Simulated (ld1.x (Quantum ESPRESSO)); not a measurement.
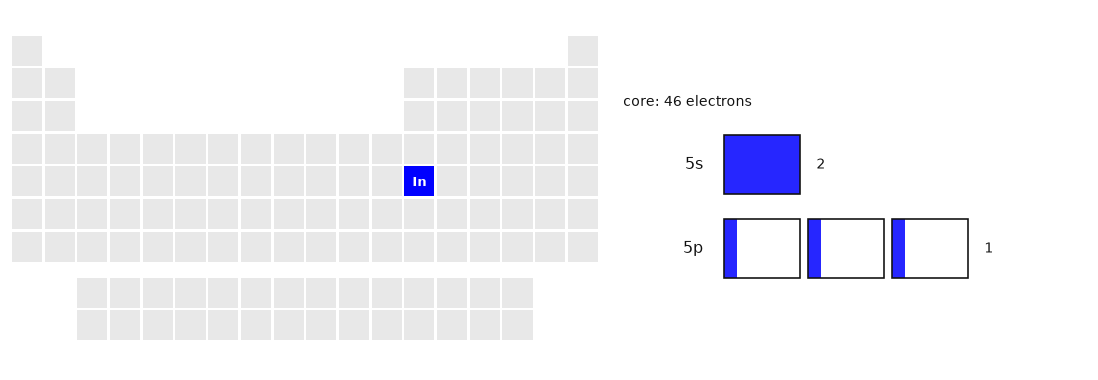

Left, the place of indium in the periodic table; right, the valence shells of the reference configuration: a box for each of the 2l + 1 orbitals, shaded by the share of the shell that is filled, with the electron count at the right.

Pseudopotential generation for In (part 1 of 2)

System: indium (In, Z = 49), core [Kr] 4d10, reference valence 5s2 5p1, valence charge 3.
Method: ultrasoft potential, PBE, fully relativistic, made with ld1.x (Quantum ESPRESSO) 7.5.

**The input**
```
 &input
   title='In', zed=49., rel=2, dft='PBE', iswitch=3,
   config='[Kr] 4d10 5s2 5p1 5d-2', rel_dist='average',
   nld=5, rlderiv=2.60, eminld=-3.0, emaxld=5.0, deld=0.02
 /
 &inputp
   pseudotype=3, tm=.true., lloc=-1, rcloc=2.35,
   nlcc=.true., new_core_ps=.true., rcore=0.95,
   file_pseudopw='In.UPF', file_wfcaegen='ae.wfc', file_wfcncgen='nc.wfc', file_beta='beta', file_chi='chi', file_wfcusgen='us.wfc'
 /
5
5S  1  0   2.00   0.00  1.45  1.90  0.0
5S  1  0   0.00   1.65  1.45  1.90  0.0
5P  2  1   1.00   0.00  1.80  2.40  0.0
5P  2  1   0.00   5.15  1.80  2.40  0.0
5D  3  2  -2.00   0.10  1.70  2.35  0.0
 &test
   configts(1)='5s2 5p1'
 /
```

**Input of the test run**
```
 &input
   title='In', zed=49., rel=2, dft='PBE', iswitch=2,
   config='[Kr] 4d10 5s2 5p1 5d-2', rel_dist='average'
 /
 &test
   file_pseudo='In.UPF', nconf=8,
   configts(1)='5s2 5p1',
   configts(2)='5s2 5p0',
   configts(3)='5s1 5p0',
   configts(4)='5s2 5p0.5',
   configts(5)='5s1 5p1',
   configts(6)='5s2 5p1.3',
   configts(7)='5s0 5p3',
   configts(8)='5s1 5p2'
 /
```

Hardware: 1 CPU thread, shared host.

Launched with:
```bash
ld1.x < In.in > In.out
```

**The program's output**
```
     Program LD1 v.7.5

     !!!!!!!!!!!!!!!!!!! WARNING !!!!!!!!!!!!!!!!!!!!!!!
     Message from routine ld1_readin:
     US requires at least two energies per channel 5D
     !!!!!!!!!!!!!!!!!!!!!!!!!!!!!!!!!!!!!!!!!!!!!!!!!!!

     !!!!!!!!!!!!!!!!!!! WARNING !!!!!!!!!!!!!!!!!!!!!!!
     Message from routine ld1_readin:
     US requires at least two energies per channel 5D
     !!!!!!!!!!!!!!!!!!!!!!!!!!!!!!!!!!!!!!!!!!!!!!!!!!!
     --------------------------- All-electron run ----------------------------

     In
     dirac relativistic calculation

     atomic number is 49.00
     dft =PBE   lsd =0 sic =0 latt =0  beta=0.20 tr2=1.0E-14
     Exchange-correlation= PBE
                           (   1   4   3   4   0   0   0)
     mesh =1241 r(mesh) = 100.30140 a.u. xmin = -7.00 dx = 0.01250
     1 Ry =  13.60569312 eV, c = 137.03599908

     n l j   nl                  e(Ry)          e(Ha)          e(eV)
     Spin orbit split results
     1 0 0.5 1S 1( 2.00)     -2038.6160     -1019.3080    -27736.7835
     2 0 0.5 2S 1( 2.00)      -305.1523      -152.5762     -4151.8088
     2 1 0.5 2P 1( 2.00)      -284.5619      -142.2810     -3871.6623
     2 1 1.5 2P 1( 4.00)      -269.0628      -134.5314     -3660.7852
     3 0 0.5 3S 1( 2.00)       -57.9083       -28.9542      -787.8828
     3 1 0.5 3P 1( 2.00)       -49.6012       -24.8006      -674.8593
     3 1 1.5 3P 1( 4.00)       -46.8017       -23.4008      -636.7689
     4 0 0.5 4S 1( 2.00)        -8.7885        -4.3942      -119.5731
     4 1 0.5 4P 1( 2.00)        -6.0766        -3.0383       -82.6761
     4 1 1.5 4P 1( 4.00)        -5.5880        -2.7940       -76.0283
     3 2 1.5 3D 1( 4.00)       -32.1148       -16.0574      -436.9448
     3 2 2.5 3D 1( 6.00)       -31.5413       -15.7707      -429.1413
     4 2 1.5 4D 1( 4.00)        -1.4060        -0.7030       -19.1301
     4 2 2.5 4D 1( 6.00)        -1.3429        -0.6714       -18.2707
     5 0 0.5 5S 1( 2.00)        -0.6032        -0.3016        -8.2068
     5 1 0.5 5P 1( 0.33)        -0.2003        -0.1002        -2.7256
     5 1 1.5 5P 1( 0.67)        -0.1784        -0.0892        -2.4267
     Averaged results
     1 0     1S 1( 2.00)     -2038.6160     -1019.3080    -27736.7835
     2 0     2S 1( 2.00)      -305.1523      -152.5762     -4151.8088
     2 1     2P 1( 6.00)      -274.2291      -137.1146     -3731.0776
     3 0     3S 1( 2.00)       -57.9083       -28.9542      -787.8828
     3 1     3P 1( 6.00)       -47.7349       -23.8674      -649.4657
     4 0     4S 1( 2.00)        -8.7885        -4.3942      -119.5731
     4 1     4P 1( 6.00)        -5.7508        -2.8754       -78.2442
     3 2     3D 1(10.00)       -31.7707       -15.8854      -432.2627
     4 2     4D 1(10.00)        -1.3681        -0.6841       -18.6145
     5 0     5S 1( 2.00)        -0.6032        -0.3016        -8.2068
     5 1     5P 1( 1.00)        -0.1857        -0.0928        -2.5263

     final scf error:  4.5E-15 reached in  26 iterations

     Etot =  -11766.435811 Ry,   -5883.217905 Ha, -160090.514789 eV

     Ekin =   12364.128477 Ry,    6182.064238 Ha,  168222.537787 eV
     Encl =  -28554.622423 Ry,  -14277.311212 Ha, -388505.429931 eV
     Eh   =    4743.903631 Ry,    2371.951816 Ha,   64544.097010 eV
     Exc  =    -319.845495 Ry,    -159.922748 Ha,   -4351.719655 eV

     normalization and overlap integrals

     s(1S/1S) =  1.000000  <r> =   0.0297  <r2> =    0.0012  r(max) =   0.0192
     s(2S/2S) =  1.000000  <r> =   0.1281  <r2> =    0.0194  r(max) =   0.1090
     s(2P/2P) =  1.000000  <r> =   0.1085  <r2> =    0.0145  r(max) =   0.0838
     s(2P/2P) =  1.000000  <r> =   0.1137  <r2> =    0.0158  r(max) =   0.0881
     s(3S/3S) =  1.000000  <r> =   0.3483  <r2> =    0.1389  r(max) =   0.3153
     s(3P/3P) =  1.000000  <r> =   0.3394  <r2> =    0.1339  r(max) =   0.3037
     s(3P/3P) =  1.000000  <r> =   0.3505  <r2> =    0.1426  r(max) =   0.3114
     s(4S/4S) =  1.000000  <r> =   0.8481  <r2> =    0.8146  r(max) =   0.7658
     s(4P/4P) =  1.000000  <r> =   0.9013  <r2> =    0.9297  r(max) =   0.7951
     s(4P/4P) =  1.000000  <r> =   0.9317  <r2> =    0.9938  r(max) =   0.8255
     s(3D/3D) =  1.000000  <r> =   0.3223  <r2> =    0.1235  r(max) =   0.2581
     s(3D/3D) =  1.000000  <r> =   0.3258  <r2> =    0.1261  r(max) =   0.2581
     s(4D/4D) =  1.000000  <r> =   1.1730  <r2> =    1.6541  r(max) =   0.9237
     s(4D/4D) =  1.000000  <r> =   1.1900  <r2> =    1.7045  r(max) =   0.9354
     s(5S/5S) =  1.000000  <r> =   2.6103  <r2> =    7.8370  r(max) =   2.1612
     s(5P/5P) =  1.000000  <r> =   3.6168  <r2> =   15.5459  r(max) =   2.7751
     s(5P/5P) =  1.000000  <r> =   3.8063  <r2> =   17.2371  r(max) =   2.9174

     ------------------------ End of All-electron run ------------------------

     --------------------- Generating US pseudopotential ---------------------

      Generating local potential from pseudized AE potential:
      Matching radius rcloc =   2.3500

      Local pseudo, rcloc= 2.359 Estimated cut-off energy=     4.44 Ry

      Computing core charge for nlcc:

       r > 0.96 : true rho core
      Core charge pseudized with two Bessel functions
      Integrated core pseudo-charge :  22.87

     Fully relativistic calculation: |psi|^2

     Wfc 5S LC norm =  0.99994211 SC norm =  0.00005538 missing  0.00000251

     Wfc 5P LC norm =  0.99997109 SC norm =  0.00002874 missing  0.00000017

     Wfc 5P LC norm =  0.99997409 SC norm =  0.00002181 missing  0.00000410

      Wfc   5S  rcut= 1.467  Using Troullier-Martins method
      Wfc-us  5S rcutus= 1.884  Estimated cut-off energy=    11.84 Ry

      Wfc   5S  rcut= 1.467  Using Troullier-Martins method
      Wfc-us  5S rcutus= 1.884  Estimated cut-off energy=    14.90 Ry

      Wfc   5P  rcut= 1.792  Using Troullier-Martins method
      Wfc-us  5P rcutus= 2.419  Estimated cut-off energy=    12.50 Ry

      Wfc   5P  rcut= 1.792  Using Troullier-Martins method
      Wfc-us  5P rcutus= 2.419  Estimated cut-off energy=    12.39 Ry

      Wfc   5P  rcut= 1.792  Using Troullier-Martins method
      Wfc-us  5P rcutus= 2.419  Estimated cut-off energy=    26.16 Ry

      Wfc   5P  rcut= 1.792  Using Troullier-Martins method
      Wfc-us  5P rcutus= 2.419  Estimated cut-off energy=    25.57 Ry

      Wfc   5D  rcut= 1.704  Using Troullier-Martins method
      Wfc-us  5D rcutus= 2.359  Estimated cut-off energy=    39.02 Ry

      Wfc   5D  rcut= 1.704  Using Troullier-Martins method
      Wfc-us  5D rcutus= 2.359  Estimated cut-off energy=    38.93 Ry

     ------------------- End of pseudopotential generation -------------------

     --------------------------- All-electron run ----------------------------

     In
     dirac relativistic calculation

     atomic number is 49.00
     dft =PBE   lsd =0 sic =0 latt =0  beta=0.20 tr2=1.0E-14
     Exchange-correlation= PBE
                           (   1   4   3   4   0   0   0)
     mesh =1241 r(mesh) = 100.30140 a.u. xmin = -7.00 dx = 0.01250
     1 Ry =  13.60569312 eV, c = 137.03599908

     n l j   nl                  e(Ry)          e(Ha)          e(eV)
     Spin orbit split results
     1 0 0.5 1S 1( 2.00)     -2038.6160     -1019.3080    -27736.7835
     2 0 0.5 2S 1( 2.00)      -305.1523      -152.5762     -4151.8088
     2 1 0.5 2P 1( 2.00)      -284.5619      -142.2810     -3871.6623
     2 1 1.5 2P 1( 4.00)      -269.0628      -134.5314     -3660.7852
     3 0 0.5 3S 1( 2.00)       -57.9083       -28.9542      -787.8828
     3 1 0.5 3P 1( 2.00)       -49.6012       -24.8006      -674.8593
     3 1 1.5 3P 1( 4.00)       -46.8017       -23.4008      -636.7689
     4 0 0.5 4S 1( 2.00)        -8.7885        -4.3942      -119.5731
     4 1 0.5 4P 1( 2.00)        -6.0766        -3.0383       -82.6761
     4 1 1.5 4P 1( 4.00)        -5.5880        -2.7940       -76.0283
     3 2 1.5 3D 1( 4.00)       -32.1148       -16.0574      -436.9448
     3 2 2.5 3D 1( 6.00)       -31.5413       -15.7707      -429.1413
     4 2 1.5 4D 1( 4.00)        -1.4060        -0.7030       -19.1301
     4 2 2.5 4D 1( 6.00)        -1.3429        -0.6714       -18.2707
     5 0 0.5 5S 1( 2.00)        -0.6032        -0.3016        -8.2068
     5 1 0.5 5P 1( 0.33)        -0.2003        -0.1002        -2.7256
     5 1 1.5 5P 1( 0.67)        -0.1784        -0.0892        -2.4267
     Averaged results
     1 0     1S 1( 2.00)     -2038.6160     -1019.3080    -27736.7835
     2 0     2S 1( 2.00)      -305.1523      -152.5762     -4151.8088
     2 1     2P 1( 6.00)      -274.2291      -137.1146     -3731.0776
     3 0     3S 1( 2.00)       -57.9083       -28.9542      -787.8828
     3 1     3P 1( 6.00)       -47.7349       -23.8674      -649.4657
     4 0     4S 1( 2.00)        -8.7885        -4.3942      -119.5731
     4 1     4P 1( 6.00)        -5.7508        -2.8754       -78.2442
     3 2     3D 1(10.00)       -31.7707       -15.8854      -432.2627
     4 2     4D 1(10.00)        -1.3681        -0.6841       -18.6145
     5 0     5S 1( 2.00)        -0.6032        -0.3016        -8.2068
     5 1     5P 1( 1.00)        -0.1857        -0.0928        -2.5263

     final scf error:  4.5E-15 reached in  26 iterations

     Etot =  -11766.435811 Ry,   -5883.217905 Ha, -160090.514789 eV

     Ekin =   12364.128477 Ry,    6182.064238 Ha,  168222.537787 eV
     Encl =  -28554.622423 Ry,  -14277.311212 Ha, -388505.429931 eV
     Eh   =    4743.903631 Ry,    2371.951816 Ha,   64544.097010 eV
     Exc  =    -319.845495 Ry,    -159.922748 Ha,   -4351.719655 eV

     normalization and overlap integrals

     s(1S/1S) =  1.000000  <r> =   0.0297  <r2> =    0.0012  r(max) =   0.0192
     s(2S/2S) =  1.000000  <r> =   0.1281  <r2> =    0.0194  r(max) =   0.1090
     s(2P/2P) =  1.000000  <r> =   0.1085  <r2> =    0.0145  r(max) =   0.0838
     s(2P/2P) =  1.000000  <r> =   0.1137  <r2> =    0.0158  r(max) =   0.0881
     s(3S/3S) =  1.000000  <r> =   0.3483  <r2> =    0.1389  r(max) =   0.3153
     s(3P/3P) =  1.000000  <r> =   0.3394  <r2> =    0.1339  r(max) =   0.3037
     s(3P/3P) =  1.000000  <r> =   0.3505  <r2> =    0.1426  r(max) =   0.3114
     s(4S/4S) =  1.000000  <r> =   0.8481  <r2> =    0.8146  r(max) =   0.7658
     s(4P/4P) =  1.000000  <r> =   0.9013  <r2> =    0.9297  r(max) =   0.7951
     s(4P/4P) =  1.000000  <r> =   0.9317  <r2> =    0.9938  r(max) =   0.8255
     s(3D/3D) =  1.000000  <r> =   0.3223  <r2> =    0.1235  r(max) =   0.2581
     s(3D/3D) =  1.000000  <r> =   0.3258  <r2> =    0.1261  r(max) =   0.2581
     s(4D/4D) =  1.000000  <r> =   1.1730  <r2> =    1.6541  r(max) =   0.9237
     s(4D/4D) =  1.000000  <r> =   1.1900  <r2> =    1.7045  r(max) =   0.9354
     s(5S/5S) =  1.000000  <r> =   2.6103  <r2> =    7.8370  r(max) =   2.1612
     s(5P/5P) =  1.000000  <r> =   3.6168  <r2> =   15.5459  r(max) =   2.7751
     s(5P/5P) =  1.000000  <r> =   3.8063  <r2> =   17.2371  r(max) =   2.9174

     ------------------------ End of All-electron run ------------------------

     Computing logarithmic derivative in   2.59075
     Computing logarithmic derivative in   2.59075
     Computing the partial wave expansion
     R is outside the sphere for l=    0 j= 0.50
     R is outside the sphere for l=    0 j= 0.50
     R is outside the sphere for l=    1 j= 0.50
     R is outside the sphere for l=    1 j= 0.50
     R is outside the sphere for l=    1 j= 1.50
     R is outside the sphere for l=    1 j= 1.50
     R is outside the sphere for l=    2 j= 1.50
     R is outside the sphere for l=    2 j= 2.50

     ---------------------- Testing the pseudopotential ----------------------

     In
     dirac relativistic calculation

     atomic number is 49.00   valence charge is  3.00
     dft =PBE   lsd =0 sic =0 latt =0  beta=0.20 tr2=1.0E-14
     mesh =1241 r(mesh) = 100.30140 xmin = -7.00 dx = 0.01250

     n l  j  nl             e AE (Ry)       e PS (Ry)    De AE-PS (Ry)
     1 0 0.5 5S   1( 2.00)       -0.60319       -0.60319        0.00000
     2 1 0.5 5P   1( 0.33)       -0.20033       -0.20033       -0.00000
     2 1 1.5 5P   1( 0.67)       -0.17836       -0.17836        0.00000

     eps = 7.2E-16  iter =  3

     Etot =  -11766.435811 Ry,   -5883.217905 Ha, -160090.514789 eV
     Etotps =   -50.891826 Ry,     -25.445913 Ha,    -692.418563 eV

     Ekin =       1.299042 Ry,       0.649521 Ha,      17.674364 eV
     Encl =      -7.122950 Ry,      -3.561475 Ha,     -96.912677 eV
     Ehrt =       2.753365 Ry,       1.376683 Ha,      37.461445 eV
     Ecxc =     -48.814560 Ry,     -24.407280 Ha,    -664.155926 eV
     (Ecc =     -46.937940 Ry,     -23.468970 Ha,    -638.623211 eV)
     Epseu=       0.993278 Ry,       0.496639 Ha,      13.514231 eV

     ---------------------- End of pseudopotential test ----------------------
```

**Output of the test run (extracts)**
```
     ---------------------- Testing the pseudopotential ----------------------

     In
     dirac relativistic calculation

     atomic number is 49.00   valence charge is  3.00
     dft =PBE   lsd =0 sic =0 latt =0  beta=0.20 tr2=1.0E-14
     mesh =1241 r(mesh) = 100.30140 xmin = -7.00 dx = 0.01250

     n l  j  nl             e AE (Ry)       e PS (Ry)    De AE-PS (Ry)
     1 0 0.5 5S   1( 2.00)       -0.60319       -0.60319        0.00000
     2 1 0.5 5P   1( 0.33)       -0.20033       -0.20033       -0.00000
     2 1 1.5 5P   1( 0.67)       -0.17836       -0.17836        0.00000

     eps = 7.2E-16  iter =  3

     Etot =  -11766.435811 Ry,   -5883.217905 Ha, -160090.514789 eV
     Etotps =   -50.891826 Ry,     -25.445913 Ha,    -692.418563 eV

     Ekin =       1.299042 Ry,       0.649521 Ha,      17.674364 eV
     Encl =      -7.122950 Ry,      -3.561475 Ha,     -96.912677 eV
     Ehrt =       2.753365 Ry,       1.376683 Ha,      37.461445 eV
     Ecxc =     -48.814560 Ry,     -24.407280 Ha,    -664.155926 eV
     (Ecc =     -46.937940 Ry,     -23.468970 Ha,    -638.623211 eV)
     Epseu=       0.993278 Ry,       0.496639 Ha,      13.514231 eV

     ---------------------- End of pseudopotential test ----------------------

     ---------------------- Testing the pseudopotential ----------------------

     In
     dirac relativistic calculation

     atomic number is 49.00   valence charge is  3.00
     dft =PBE   lsd =0 sic =0 latt =0  beta=0.20 tr2=1.0E-14
     mesh =1241 r(mesh) = 100.30140 xmin = -7.00 dx = 0.01250

     n l  j  nl             e AE (Ry)       e PS (Ry)    De AE-PS (Ry)
     1 0 0.5 5S   1( 2.00)       -1.09679       -1.10216        0.00538  !
     2 1 0.5 5P   1( 0.00)       -0.64137       -0.64481        0.00345
     2 1 1.5 5P   1( 0.00)       -0.61011       -0.61329        0.00318

     eps = 8.6E-15  iter =  7

     Etot =  -11766.040837 Ry,   -5883.020419 Ha, -160085.140901 eV
     Etotps =   -50.495713 Ry,     -25.247856 Ha,    -687.029171 eV
     dEtot_ae =       0.394974 Ry
     dEtot_ps =       0.396113 Ry,   Delta E=      -0.001140 Ry

     Ekin =       0.955828 Ry,       0.477914 Ha,      13.004702 eV
     Encl =      -5.415123 Ry,      -2.707561 Ha,     -73.676500 eV
     Ehrt =       1.457004 Ry,       0.728502 Ha,      19.823547 eV
     Ecxc =     -48.445439 Ry,     -24.222720 Ha,    -659.133781 eV
     (Ecc =     -46.937940 Ry,     -23.468970 Ha,    -638.623211 eV)
     Epseu=       0.952018 Ry,       0.476009 Ha,      12.952861 eV

     ---------------------- End of pseudopotential test ----------------------

     ---------------------- Testing the pseudopotential ----------------------

     In
     dirac relativistic calculation

     atomic number is 49.00   valence charge is  3.00
     dft =PBE   lsd =0 sic =0 latt =0  beta=0.20 tr2=1.0E-14
     mesh =1241 r(mesh) = 100.30140 xmin = -7.00 dx = 0.01250

     n l  j  nl             e AE (Ry)       e PS (Ry)    De AE-PS (Ry)
     1 0 0.5 5S   1( 1.00)       -1.73951       -1.76870        0.02919  !
     2 1 0.5 5P   1( 0.00)       -1.22118       -1.24119        0.02001  !
     2 1 1.5 5P   1( 0.00)       -1.17862       -1.19764        0.01902  !

     eps = 2.7E-17  iter =  7

     Etot =  -11764.627093 Ry,   -5882.313546 Ha, -160065.905928 eV
     Etotps =   -49.065729 Ry,     -24.532864 Ha,    -667.573245 eV
     dEtot_ae =       1.808718 Ry
     dEtot_ps =       1.826097 Ry,   Delta E=      -0.017379 Ry

     Ekin =       0.544474 Ry,       0.272237 Ha,       7.407950 eV
     Encl =      -2.844219 Ry,      -1.422109 Ha,     -38.697566 eV
     Ehrt =       0.387462 Ry,       0.193731 Ha,       5.271693 eV
     Ecxc =     -47.729393 Ry,     -23.864697 Ha,    -649.391477 eV
     (Ecc =     -46.937940 Ry,     -23.468970 Ha,    -638.623211 eV)
     Epseu=       0.575947 Ry,       0.287973 Ha,       7.836155 eV

     ---------------------- End of pseudopotential test ----------------------

     ---------------------- Testing the pseudopotential ----------------------

     In
     dirac relativistic calculation

     atomic number is 49.00   valence charge is  3.00
     dft =PBE   lsd =0 sic =0 latt =0  beta=0.20 tr2=1.0E-14
     mesh =1241 r(mesh) = 100.30140 xmin = -7.00 dx = 0.01250

     n l  j  nl             e AE (Ry)       e PS (Ry)    De AE-PS (Ry)
     1 0 0.5 5S   1( 2.00)       -0.83718       -0.83884        0.00166
     2 1 0.5 5P   1( 0.17)       -0.40862       -0.40957        0.00095
     2 1 1.5 5P   1( 0.33)       -0.38210       -0.38296        0.00085

     eps = 9.0E-15  iter =  8

     Etot =  -11766.292847 Ry,   -5883.146424 Ha, -160088.569674 eV
     Etotps =   -50.748686 Ry,     -25.374343 Ha,    -690.471053 eV
     dEtot_ae =       0.142963 Ry
     dEtot_ps =       0.143139 Ry,   Delta E=      -0.000176 Ry

     Ekin =       1.162234 Ry,       0.581117 Ha,      15.812993 eV
     Encl =      -6.331683 Ry,      -3.165842 Ha,     -86.146936 eV
     Ehrt =       2.084674 Ry,       1.042337 Ha,      28.363432 eV
     Ecxc =     -48.646761 Ry,     -24.323380 Ha,    -661.872897 eV
     (Ecc =     -46.937940 Ry,     -23.468970 Ha,    -638.623211 eV)
     Epseu=       0.982850 Ry,       0.491425 Ha,      13.372355 eV

     ---------------------- End of pseudopotential test ----------------------
```

(Continued in part 2.) Outcome of the run: generated, but the overlap operator is not positive, so unusable.

Time and hardware: the calculation behind this took 2.9 s on one thread (processor not recorded).
